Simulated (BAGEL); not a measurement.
# C2H5N (N-methylmethanimine) at 6 levels

Wanted: a comparison of 6 runs (HF/STO-3G, HF/3-21G, B3LYP/6-31G, B3LYP/6-31G*, PBE0/def2-SVP, B3LYP/6-311+G**) of C2H5N (N-methylmethanimine). 

Program for the calculation: BAGEL 1.2.2.

3 further runs of the same task are left out: 3 set aside as unsound or not needed.

## (1) Starting point

C2H5N: 8 atoms, total charge 0, spin state singlet. As SMILES, `C=NC`. Geometry: relaxed at PBE0-D4/def2-TZVP.

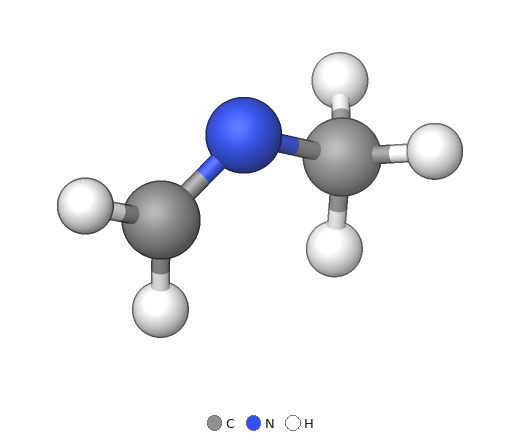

Viewed from a chosen angle; carbon grey, nitrogen blue, hydrogen white.

## (2) A single-point energy at HF/STO-3G (run 1)

input.json reads:

```json
{ "bagel" : [

{
  "title" : "molecule",
  "basis" : "sto-3g",
  "df_basis" : "qzvpp-jkfit",
  "angstrom" : "true",
  "geometry" : [
    { "atom" : "C", "xyz" : [   -0.710300,    0.748600,   -0.789300 ] },
    { "atom" : "N", "xyz" : [    0.446000,    0.313400,   -0.558400 ] },
    { "atom" : "C", "xyz" : [    0.623700,   -0.564000,    0.568100 ] },
    { "atom" : "H", "xyz" : [   -1.585200,    0.492200,   -0.173900 ] },
    { "atom" : "H", "xyz" : [   -0.872600,    1.413800,   -1.636900 ] },
    { "atom" : "H", "xyz" : [   -0.302900,   -0.759200,    1.127700 ] },
    { "atom" : "H", "xyz" : [    1.036200,   -1.514100,    0.218000 ] },
    { "atom" : "H", "xyz" : [    1.365100,   -0.130600,    1.244700 ] }
  ]
},
{
  "title" : "hf",
  "df" : "false"
},
{
  "title" : "print",
  "file" : "orbitals.molden",
  "orbitals" : "true"
}

]}
```

Command:

```
$ BAGEL_NUM_THREADS=1 BAGEL input.json > input.out
```

The log of the run:

```text
* using 1 threads per process

  ===============================================================
  ===============================================================

  *** Geometry ***

  { "atom" : "C", "xyz" : [     -1.342272,      1.414649,     -1.491561 ] },
  { "atom" : "N", "xyz" : [      0.842818,      0.592240,     -1.055223 ] },
  { "atom" : "C", "xyz" : [      1.178622,     -1.065806,      1.073553 ] },
[... 4 lines of this table left out ...]
  { "atom" : "H", "xyz" : [      2.579665,     -0.246798,      2.352142 ] },

  Number of auxiliary basis functions:      317

  Since a DF basis is specified, we compute 2- and 3-index integrals:
    o Being stored without compression. Storage requirement is 0.001 GB

  Number of basis functions:       20
  Number of electrons      :       24

    * METHOD: MOLECULE                             0.05

  *** RHF ***

  === Nuclear Repulsion ===
    72.5132543014

      * DIIS with orbital gradients will be used.

  === RHF iteration (sto-3g) ===
      0       -131.17737401          0.03361205           0.02
      1       -131.37951804          0.01003949           0.02
      2       -131.40035746          0.00484091           0.02
[... 10 lines of this table left out ...]
     13       -131.40478807          0.00000000           0.01
    * SCF iteration converged.

    * Permanent dipole moment:
           (    0.435075,     0.176461,    -0.370424) a.u.

    * METHOD: HF                                   0.27

    * METHOD: PRINT                                0.00

  ===============================================================
```

Run time: 0.5 s. Hardware: 1 thread of Arm Neoverse V2, shared host.

## (3) The energy at HF/3-21G (run 2)

input.json reads:

```json
{ "bagel" : [

{
  "title" : "molecule",
  "basis" : "3-21g",
  "df_basis" : "qzvpp-jkfit",
  "angstrom" : "true",
  "geometry" : [
    { "atom" : "C", "xyz" : [      -0.710300,       0.748600,      -0.789300 ] },
    { "atom" : "N", "xyz" : [       0.446000,       0.313400,      -0.558400 ] },
    { "atom" : "C", "xyz" : [       0.623700,      -0.564000,       0.568100 ] },
    { "atom" : "H", "xyz" : [      -1.585200,       0.492200,      -0.173900 ] },
    { "atom" : "H", "xyz" : [      -0.872600,       1.413800,      -1.636900 ] },
    { "atom" : "H", "xyz" : [      -0.302900,      -0.759200,       1.127700 ] },
    { "atom" : "H", "xyz" : [       1.036200,      -1.514100,       0.218000 ] },
    { "atom" : "H", "xyz" : [       1.365100,      -0.130600,       1.244700 ] }
  ]
},

{ "title" : "hf", "df" : "false" },

{ "title" : "print", "file" : "orbitals.molden", "orbitals" : "true" }

]}
```

Command:

```
$ BAGEL_NUM_THREADS=1 BAGEL input.json > input.out
```

The log of the run:

```text
* using 1 threads per process

  ===============================================================
  ===============================================================

  *** Geometry ***

  { "atom" : "C", "xyz" : [     -1.342272,      1.414649,     -1.491561 ] },
  { "atom" : "N", "xyz" : [      0.842818,      0.592240,     -1.055223 ] },
  { "atom" : "C", "xyz" : [      1.178622,     -1.065806,      1.073553 ] },
[... 4 lines of this table left out ...]
  { "atom" : "H", "xyz" : [      2.579665,     -0.246798,      2.352142 ] },

  Number of auxiliary basis functions:      317

  Since a DF basis is specified, we compute 2- and 3-index integrals:
    o Being stored without compression. Storage requirement is 0.003 GB

  Number of basis functions:       37
  Number of electrons      :       24

    * METHOD: MOLECULE                             0.06

  *** RHF ***

  === Nuclear Repulsion ===
    72.5132543014

      * DIIS with orbital gradients will be used.

  === RHF iteration (3-21g) ===
      0       -125.02210561          0.07141859           0.02
      1       -131.16822210          0.09650662           0.02
      2       -132.13530646          0.03503923           0.02
[... 11 lines of this table left out ...]
     14       -132.31065536          0.00000001           0.02
    * SCF iteration converged.

    * Permanent dipole moment:
           (    0.553796,     0.191447,    -0.426637) a.u.

    * METHOD: HF                                   0.31

    * METHOD: PRINT                                0.00

  ===============================================================
```

Run time: 0.52 s. Hardware: 1 thread of Arm Neoverse V2, shared host.

Run 3 isn't shown in full; the table further down has it.

## (4) A single-point energy at B3LYP/6-31G(d) (density fitting with qzvpp-jkfit, Cartesian functions) (run 4)

calc.json reads:

```json
{ "bagel": [

{
  "title": "molecule",
  "basis": "6-31gs.json",
  "df_basis": "qzvpp-jkfit",
  "angstrom": "true",
  "cartesian": "true",
  "geometry": [
    { "atom": "C", "xyz": [   -0.710300,    0.748600,   -0.789300 ] },
    { "atom": "N", "xyz": [    0.446000,    0.313400,   -0.558400 ] },
    { "atom": "C", "xyz": [    0.623700,   -0.564000,    0.568100 ] },
    { "atom": "H", "xyz": [   -1.585200,    0.492200,   -0.173900 ] },
    { "atom": "H", "xyz": [   -0.872600,    1.413800,   -1.636900 ] },
    { "atom": "H", "xyz": [   -0.302900,   -0.759200,    1.127700 ] },
    { "atom": "H", "xyz": [    1.036200,   -1.514100,    0.218000 ] },
    { "atom": "H", "xyz": [    1.365100,   -0.130600,    1.244700 ] }
  ]
},
{ "title": "ks", "xc_func": "b3lyp" },
{ "title": "print", "file": "orbitals.molden", "orbitals": "true" }

]}
```

The basis set 6-31G* is read from a file made from the Basis Set Exchange's data (not shown).

Command:

```
$ BAGEL_NUM_THREADS=1 BAGEL calc.json > calc.out
```

The log of the run:

```text
* using 1 threads per process

  ===============================================================
  ===============================================================

  Cartesian basis functions are used
  *** Geometry ***

  { "atom" : "C", "xyz" : [     -1.342272,      1.414649,     -1.491561 ] },
  { "atom" : "N", "xyz" : [      0.842818,      0.592240,     -1.055223 ] },
  { "atom" : "C", "xyz" : [      1.178622,     -1.065806,      1.073553 ] },
[... 4 lines of this table left out ...]
  { "atom" : "H", "xyz" : [      2.579665,     -0.246798,      2.352142 ] },

  Number of auxiliary basis functions:      371

  Since a DF basis is specified, we compute 2- and 3-index integrals:
    o Being stored without compression. Storage requirement is 0.009 GB

  Number of basis functions:       55
  Number of electrons      :       24

    * METHOD: MOLECULE                             0.08

  *** Kohn-Sham DFT ***

    * Removing 13497 points whose weight is below 1.00e-10
    * Grid points: 105751

  === Nuclear Repulsion ===
    72.5132543014

       - DIIS with orbital gradients will be used.

  === KS iteration (b3lyp / 6-31gs.json) ===
      0       -110.54771977          0.17756586           0.16
      1       -115.45343836          0.14211179           0.16
      2       -112.86615150          0.22079888           0.16
[... 14 lines of this table left out ...]
     17       -133.94206475          0.00000001           0.16
    * SCF iteration converged.

    * Permanent dipole moment:
           (    0.432816,     0.137396,    -0.316630) a.u.

    * METHOD: KS                                   3.18

    * METHOD: PRINT                                0.01

  ===============================================================
```

Run time: 3.6 s. Hardware: 1 thread of Arm Neoverse V2, shared host; peak memory 0.28 GiB.

Run 5 isn't shown in full; the table further down has it.

## (5) A single-point energy at B3LYP/6-311+G(d,p) (density fitting with qzvpp-jkfit) (run 6)

input.json reads:

```json
{ "bagel": [

{
  "title": "molecule",
  "basis": "6-311+gss.json",
  "df_basis": "qzvpp-jkfit",
  "angstrom": "true",
  "geometry": [
    { "atom": "C", "xyz": [   -0.710300,    0.748600,   -0.789300 ] },
    { "atom": "N", "xyz": [    0.446000,    0.313400,   -0.558400 ] },
    { "atom": "C", "xyz": [    0.623700,   -0.564000,    0.568100 ] },
    { "atom": "H", "xyz": [   -1.585200,    0.492200,   -0.173900 ] },
    { "atom": "H", "xyz": [   -0.872600,    1.413800,   -1.636900 ] },
    { "atom": "H", "xyz": [   -0.302900,   -0.759200,    1.127700 ] },
    { "atom": "H", "xyz": [    1.036200,   -1.514100,    0.218000 ] },
    { "atom": "H", "xyz": [    1.365100,   -0.130600,    1.244700 ] }
  ]
},
{
  "title": "ks",
  "xc_func": "b3lyp"
},
{
  "title": "print",
  "file": "orbitals.molden",
  "orbitals": "true"
}

]}
```

The basis set 6-311+G** is read from a file made from the Basis Set Exchange's data (not shown).

Command:

```
$ BAGEL_NUM_THREADS=1 BAGEL input.json > input.out
```

The log of the run:

```text
* using 1 threads per process

  ===============================================================
  ===============================================================

  *** Geometry ***

  { "atom" : "C", "xyz" : [     -1.342272,      1.414649,     -1.491561 ] },
  { "atom" : "N", "xyz" : [      0.842818,      0.592240,     -1.055223 ] },
  { "atom" : "C", "xyz" : [      1.178622,     -1.065806,      1.073553 ] },
[... 4 lines of this table left out ...]
  { "atom" : "H", "xyz" : [      2.579665,     -0.246798,      2.352142 ] },

  Number of auxiliary basis functions:      317

  Since a DF basis is specified, we compute 2- and 3-index integrals:
    o Being stored without compression. Storage requirement is 0.023 GB

  Number of basis functions:       96
  Number of electrons      :       24

    * METHOD: MOLECULE                             0.10

  *** Kohn-Sham DFT ***

    * Removing 13497 points whose weight is below 1.00e-10
    * Grid points: 105751

  === Nuclear Repulsion ===
    72.5132543014

       - DIIS with orbital gradients will be used.

  === KS iteration (b3lyp / 6-311+gss.json) ===
      0        -99.92385067          0.19123252           0.24
      1       -108.84834836          0.14756607           0.24
      2       -106.79345596          0.19458123           0.24
[... 15 lines of this table left out ...]
     18       -133.98381899          0.00000001           0.24
    * SCF iteration converged.

    * Permanent dipole moment:
           (    0.500443,     0.150017,    -0.354468) a.u.

    * METHOD: KS                                   5.00

    * METHOD: PRINT                                0.02

  ===============================================================
```

It took 5.4 s on 1 thread of Arm Neoverse V2, shared host; peak memory 0.46 GiB.

## (6) Overview of the runs

```tsv
run	level	integral approximation	task	energy (Eh)	dipole moment (D)	HOMO energy (eV)	LUMO energy (eV)	wall time
1	HF/STO-3G	none	energy	-131.404788	1.52	-9.15	8.25	0.5 s
2	HF/3-21G	none	energy	-132.310655	1.84	-10.72	4.84	0.52 s
3	B3LYP/6-31G (density fitting with qzvpp-jkfit)	qzvpp-jkfit	gradient	-133.897714	1.63	–	–	3.6 s
4	B3LYP/6-31G* (density fitting with qzvpp-jkfit, Cartesian functions)	qzvpp-jkfit	energy	-133.942065	1.41	-6.82	0.01	3.6 s
5	PBE0/def2-SVP (density fitting with qzvpp-jkfit)	qzvpp-jkfit	energy	-133.675571	1.44	-7.15	0.02	3.9 s
6	B3LYP/6-311+G** (density fitting with qzvpp-jkfit)	qzvpp-jkfit	energy	-133.983819	1.60	-7.16	-0.70	5.4 s
```

## (7) Outcome

| quantity | value |
| --- | --- |
| run 6: total energy | -133.98382 Eh |
| run 6: dipole moment | 1.60 D |
| run 6: HOMO energy | -7.16 eV |
| run 6: LUMO energy | -0.70 eV |
| run 6: HOMO–LUMO gap | 6.46 eV |

The dipole moment (its size) runs from 1.41 D (B3LYP/6-31G*) to 1.84 D (HF/3-21G). The two ends differ in method and basis. Over runs 1, 2, 4, 5, 6 the HOMO–LUMO gap runs from 6.46 eV (B3LYP/6-311+G**) to 17.40 eV (HF/STO-3G). Totals of different functionals can't be ranked against each other. In run 1 the basis is minimal, so the values are rough. All runs together took 18 s, the longest 5.4 s.
